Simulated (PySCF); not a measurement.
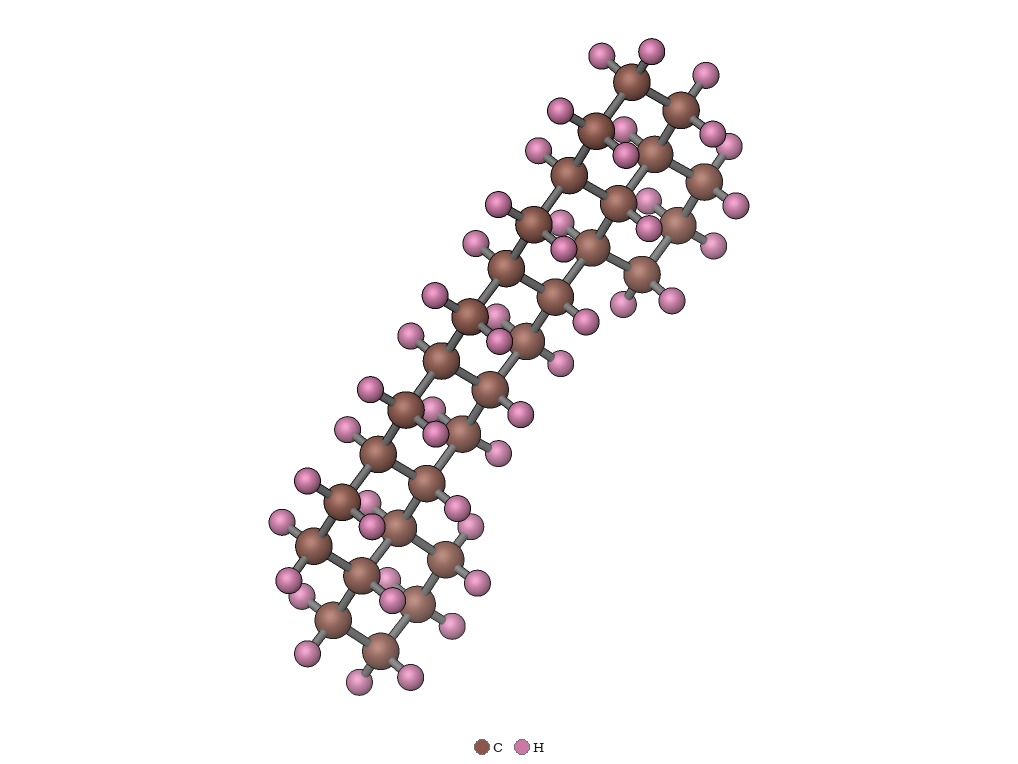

The geometry was computed by an optimisation with GFN2-xTB. No frequency run is at hand to confirm it as a minimum. Method: PBE0/def2-SVP, gas phase (PySCF 2.14.0). Excitations: vertical, Tamm–Dancoff approximation.

**Estimate the HOMO energy (Kohn–Sham orbital).**

−7.06 eV.

**What is the dipole moment?**

0.12 D.

**Give the HOMO–LUMO gap at this level.**

8.47 eV.

**Give the lowest vertical singlet excitation at this level.**

7.52 eV.

Cost: the PySCF run behind this (75 atoms in its input) took 2.5 min on 4 threads of Arm Neoverse V1, with a peak memory of 3.7 GiB. The host was shared with other jobs.
